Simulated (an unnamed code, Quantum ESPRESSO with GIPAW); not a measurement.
# From a model of Mg₃B₈O₁₅ glass to its ¹¹B spectrum

The model of borate glass has 26 atoms (Mg₃B₈O₁₅). It was melted and quenched by classical molecular dynamics and then relaxed with PBE. GIPAW shieldings (PBE, Quantum ESPRESSO) of its 8 B atoms became shifts by a line fitted to 4 measured values of crystals (zero: BF₃·OEt₂), with a scatter of 0.2 ppm, and field gradients by the unnamed code gave the quadrupolar shapes. The spectrum is drawn for fast spinning at 9.4 T, each atom's line broadened by 1.5 ppm. The legend counts the atoms of each kind, where the number in square brackets is that of bonded anions.

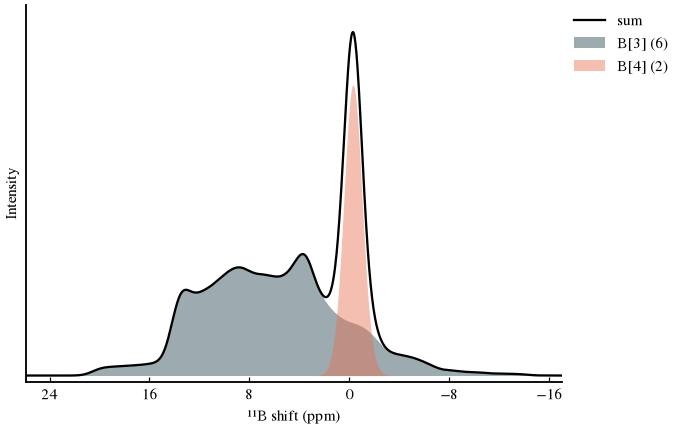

On average the isotropic shift is 16.5 ppm for B[3] and 0.4 ppm for B[4]. Each atom has its own shift. A real glass has so many that they merge into a smooth band; with 8 atoms single humps mean little. At 9.4 T the second-order quadrupolar effect moves the lines to the right of these isotropic shifts, by 7.8 ppm on average, and gives them a tail; both fall with the square of the field. The cell is small and was cooled many orders of magnitude faster than a real melt, so the shares of the kinds of atom aren't those of the real glass; how the kinds differ is what it shows.

Unless a measurement is named, the values are calculated.

Wall times in the study that this comes from, which may hold more runs than are used here (PBE, Mg3B8O15, 26 atoms, k-mesh 2×2×2), on shared hosts:

| program | run | cutoff | hardware | wall time |
| --- | --- | --- | --- | --- |
| unnamed code | cell relaxation | 420 eV | 4 threads of Arm Neoverse V1 | 3 min |
| unnamed code | SCF and fields at the nuclei | 420 eV | 4 threads of Arm Neoverse V1 | 6.2 s |

Each time is that of one step. Some steps read the files of earlier runs, which need not all be listed here.

[This study's Quantum ESPRESSO runs used a patched development version (8.0dev).]
